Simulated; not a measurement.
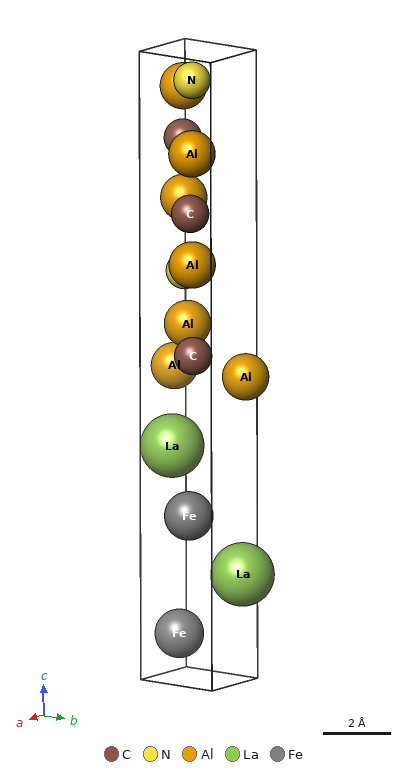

The figure gives a spheres-only picture of the atoms, viewed slightly off an axis. The cell (the run's own, in a reduced setting) is outlined; an atom on or near a face, edge or corner is repeated at each equivalent position.

```cif
data_structure
_symmetry_space_group_name_H-M 'P 1'
_symmetry_Int_Tables_number 1
_cell_length_a 3.5296
_cell_length_b 3.5326
_cell_length_c 19.0554
_cell_angle_alpha 89.966
_cell_angle_beta 89.657
_cell_angle_gamma 60.243
_cell_volume 206.26
loop_
_atom_site_label
_atom_site_type_symbol
_atom_site_fract_x
_atom_site_fract_y
_atom_site_fract_z
_atom_site_occupancy
C1 C 0.89647 0.64188 0.75096 1
N1 N 0.54379 0.33288 0.64786 1
Al1 Al 0.89127 0.66572 0.66987 1
N2 N 0.86875 0.65392 0.96317 1
Al2 Al 0.51306 0.35577 0.56330 1
Al3 Al 0.87218 0.65317 0.84605 1
Al4 Al 0.53149 0.31664 0.94158 1
C2 C 0.87697 0.66718 0.52469 1
Al5 Al 0.55778 0.33655 0.76473 1
C3 C 0.55308 0.32175 0.85946 1
Al6 Al 0.22899 0.98821 0.48404 1
La1 La 0.46299 0.10453 0.36344 1
La2 La 0.08578 0.84659 0.16416 1
Fe1 Fe 0.74402 0.51603 0.26475 1
Fe2 Fe 0.41431 0.16739 0.06481 1
```

Level of theory and settings: DFT, PAW plane waves, PBEsol+U, an energy cutoff of 420 eV, k-points about 0.34 Å⁻¹ apart, Methfessel-Paxton smearing of 0.018 eV, U = 4.15 eV and J = 0.95 eV on Fe d, collinear spins.

**Give the magnetic order and the moments.**

In the lowest state found: ferromagnetic (within this cell). Site moments: 2 Fe +2.4 to +2.7 μB. The net spin moment of the whole cell is 5.0 μB.

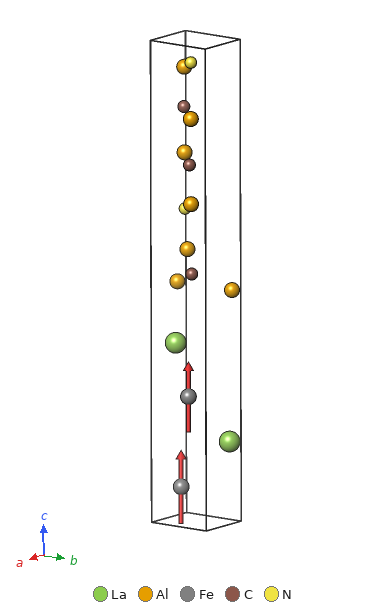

Arrows are the site magnetic moments above 0.25 μB (those induced on non-metal atoms are left out); longer means larger, and red and blue are up and down (without spin-orbit coupling the axis itself is arbitrary).

The structure is a stack of two materials, with the atoms shaken; no relaxation was done. It was the input of a calculation with the program.

At this level of theory the cell isn't at rest (forces up to 11.6 eV/Å), so its distances can differ from those at equilibrium, the more so the softer the solid, and its magnetic state may change on relaxation.

Run time: the run behind this (15 atoms in its input) took 2.5 min (wall time) on 2 threads (processor not recorded). The program was a development build.
